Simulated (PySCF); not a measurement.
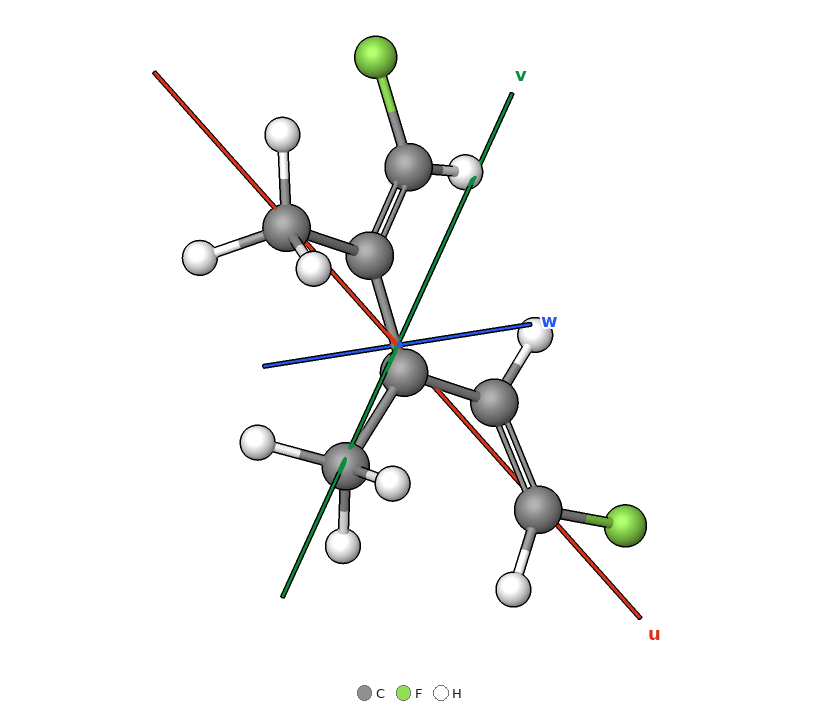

The lines u, v and w are the principal axes of the g tensor. The species is neutral and a spin doublet. The geometry was computed by an optimisation with GFN2-xTB. No frequency run is at hand to confirm it as a minimum. Level of theory: UKS B3LYP, pcH-1 on C F H, non-relativistic, mean-field spin-orbit, GIAO (PySCF 2.14.0).

**Along which axis does g lie farthest from the free-electron value?**

Along v: the shift is 2100 ppm.

Give the principal values and shifts.

| axis | g | shift (ppm) |
| --- | --- | --- |
| u | 2.00421 | 1890 |
| v | 2.00442 | 2100 |
| w | 2.00208 | −236 |

Timing: the PySCF run behind this (18 atoms in its input) took 2.7 min (wall time) on one thread of Arm Neoverse N1, with a peak memory of 1.1 GiB. The host was shared, so the time is rough.
